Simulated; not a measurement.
C2H8AlN

Input

```
crystal:
  periodic: [false, false, false]
  atoms:
    - { symbol: Al, position_ang: [-0.662397, -0.49737, -0.673135] }
    - { symbol: H, position_ang: [-1.074713, -0.066212, -2.093982] }
    - { symbol: "N", position_ang: [0.380756, 0.909474, -0.476734] }
    - { symbol: C, position_ang: [1.296178, 1.670497, 0.319942] }
    - { symbol: H, position_ang: [0.17294, 1.269885, -1.410938] }
    - { symbol: C, position_ang: [-1.120042, -2.00118, 0.483574] }
    - { symbol: H, position_ang: [0.965295, 2.715221, 0.474347] }
    - { symbol: H, position_ang: [1.39566, 1.217661, 1.319685] }
    - { symbol: H, position_ang: [2.313222, 1.714958, -0.11408] }
    - { symbol: H, position_ang: [-1.937454, -1.735524, 1.1754] }
    - { symbol: H, position_ang: [-0.266115, -2.328265, 1.100432] }
    - { symbol: H, position_ang: [-1.46333, -2.869245, -0.10461] }
basis:
  gaussian: { orbitals: def2-SVP }
hamiltonian:
  xc: pbe0
relax:
  f_tol: 0.03
  max_steps: 50
output:
  orbitals: {}
```

Command:

```sh
dft run input.yaml --threads 2 --pin off --max-ram 3072MiB --backend cpu --events-out ev --progress --plain --runs-dir out
```

The fields are those of the relaxed geometry.

Computed with RKS PBE0/def2-SVP.

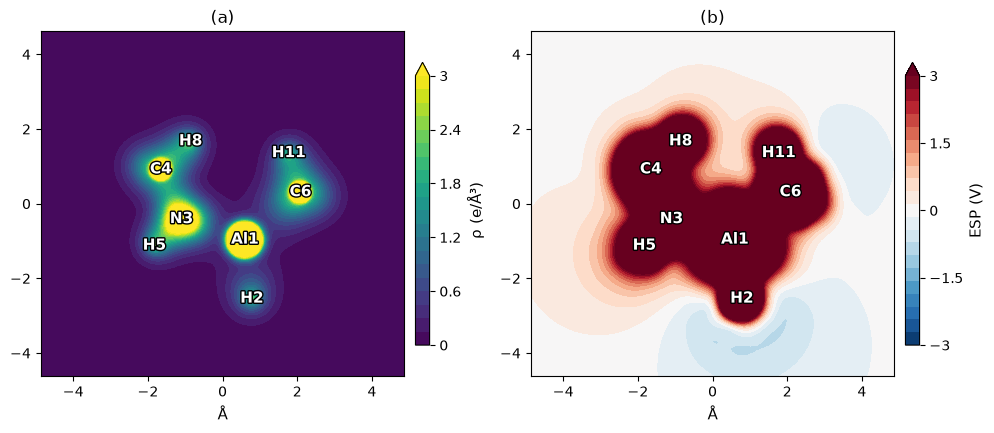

Figure 1. (a) total electron density; (b) molecular electrostatic potential on the plane of atoms Al1, N3 and C4.

**What does the map show?**

- Atoms in the plane: Al, H, N and C.
- C–N (1.44 Å): ρ is about 1.9 e/Å³ halfway.
- Al–N (1.78 Å): the density is about 0.81 e/Å³ at the midpoint.
- C–Al (1.96 Å): ρ is about 0.71 e/Å³ halfway.
- N–H (1.02 Å): ρ at the midpoint is about 2.7 e/Å³.
- C–H (1.10 Å): the density is about 1.9 e/Å³ at the midpoint.
- In this plane, outside the dense part of the molecule, the potential is most negative (−0.7 V) near H2.

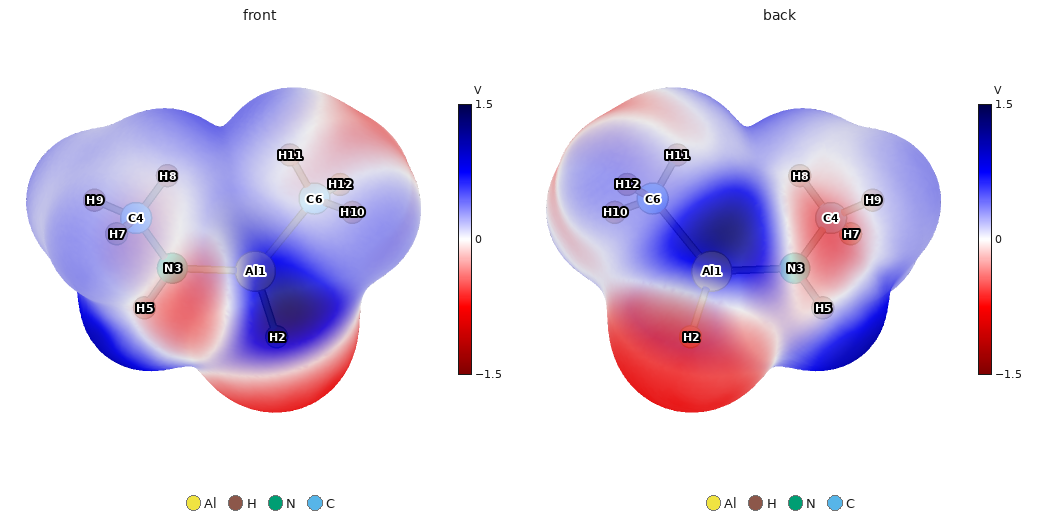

Figure 2. The molecular electrostatic potential painted on the density surface at 0.001 e/bohr³, seen from the front and from behind; the colour scale runs from red (negative) to blue (positive).

**Which sites attract a positive test charge, and which a negative one?**

A positive charge is drawn to the negative regions and a negative charge to the positive ones. The most negative region (about −0.7 V) lies over H2, the most positive (about +1.3 V) over Al1.

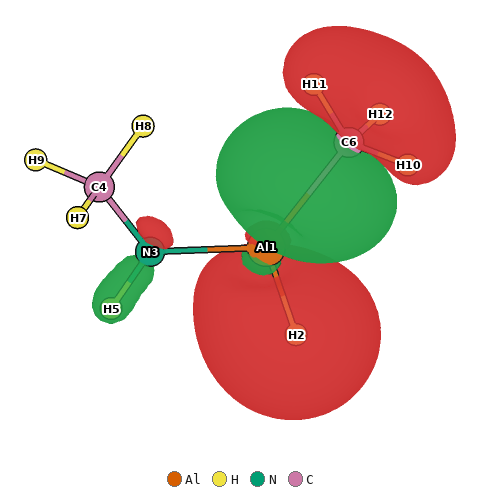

Figure 3. The HOMO−1 at ±0.08 Å⁻³ᐟ² (green and red are the two phases), seen at a tilt.

**What is the character of this orbital?**

Its weight (Hirshfeld) is mainly on C6 (about 35 %), Al1 (about 25 %) and H2 (about 25 %). Its energy is −7.85 eV.

The PBE0/def2-SVP relaxation behind this (12 atoms in its input) took 29 s of wall time on 2 threads of Intel Xeon Platinum 8488C (Sapphire Rapids), with a peak memory of 0.22 GiB. The host was shared, and the program was a development build.
